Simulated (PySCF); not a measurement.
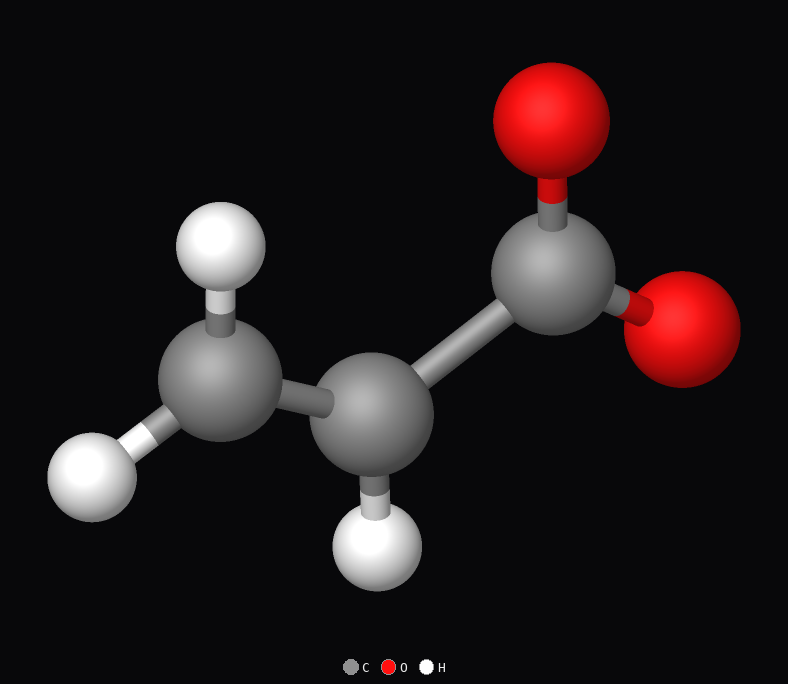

Charge −1, singlet. The computed structure is the end point of a GFN2-xTB optimisation. No frequency run is at hand to confirm it as a minimum. Properties computed with ωB97X-D/def2-SVPD, gas phase (PySCF 2.14.0).

What does the calculation give?

The species is C₃H₃O₂⁻ (`C=CC(=O)[O-]`).
- HOMO energy (Kohn–Sham orbital): −3.48 eV
- mean static polarisability: 52.9 bohr³

Cost: the TDDFT wB97X-D/def2-SVPD run behind this (8 atoms in its input) needed 11 s of wall time on one thread (processor not recorded).
